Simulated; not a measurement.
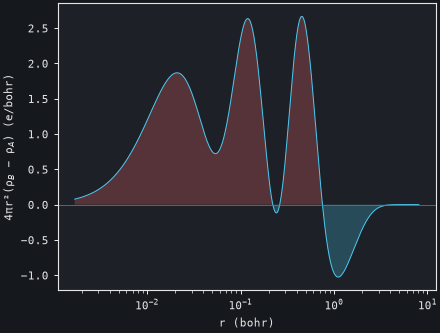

Two nuclei with the same 28 electrons, [Ar] 3d10, were computed: Ga³⁺; Zn²⁺. All numbers are computed, not measured: scalar-relativistic Kohn-Sham, LB94 model potential, spin-unpolarised, spherical densities, finite nucleus (the in-house radial solver).

The plot shows the radial density of run B less that of run A; on the logarithmic r axis, areas aren't charges.

> Assign A and B and describe the change of the density.

A is Zn²⁺; B is Ga³⁺. B holds 1.1 electrons more than A where the difference is positive (most at r = 0.45 bohr) and 1.1 electrons fewer where it is negative (most at r = 1.1 bohr), with no net change. The larger nuclear charge draws every shell in.

Timing: two timed runs behind this needed 1.8 s of wall time each, on one thread (processor not recorded).
